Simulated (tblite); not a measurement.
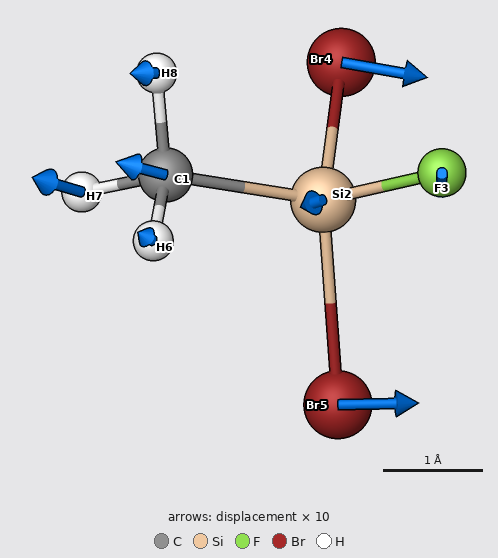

A relaxation of CH₃Br₂FSi. The starting structure is drawn; blue arrows show the displacements, 10 times their true length. The two geometries are superimposed by the best rigid fit.

A ball-and-stick model, seen from a free direction.

Level of theory: GFN2-xTB geometry optimisation, gas phase (tblite 0.8.0). 

**What did the optimiser do to the structure, and how much energy did it gain?**

The largest move after the best rigid fit is that of Br4, 0.090 Å. By element the largest moves are Br 0.090 Å, F 0.084 Å, H 0.072 Å, C 0.059 Å, Si 0.035 Å. Some distances before and after: C1–Si2 1.827 → 1.878 Å, Si2–F3 1.621 → 1.600 Å, Si2–Br4 2.215 → 2.200 Å, C1–H6 1.096 → 1.087 Å. Bond angles that change, for instance: F3–Si2–Br4 109.3° → 105.3°, C1–Si2–Br4 110.2° → 113.0°. Over 22 geometry steps the energy falls by 6.93 kJ/mol. Cost: 0.22 s on 1 thread of Arm Neoverse N1, with other jobs on the host.
